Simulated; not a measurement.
# A vibronic line shape, S = 26.2

A model of a colour centre with displaced harmonic modes; the modes are chosen for illustration and stand for no material. The left panel shows three vibrations and how strongly an electronic transition excites each, the right one the spectrum that follows at 200 K. The transition without any vibration lies at 8.166 eV (dashed).

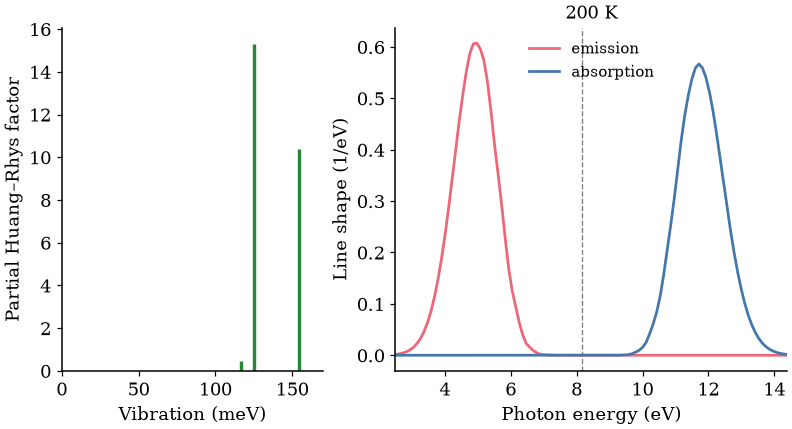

The Huang–Rhys factors add up to 26.16, the mean number of quanta that the transition leaves behind at low temperature. The mode at 125.1 meV carries the largest part of the relaxation energy, which is 3.58 eV in all. At absolute zero the zero-phonon line has a share exp(−26.16) = 4.4 × 10⁻¹² of the line shape, before the factor of the photon energy that emission and absorption add, so the spectrum is all sideband. Emission peaks at 4.972 eV and absorption at 11.713 eV, on either side of the zero-phonon line.

Unless a measurement is named, the values are calculated.

Measured cost: 1.1 s on 1 thread of Arm Neoverse N1, shared host (sum-sidebands (post-processing)).
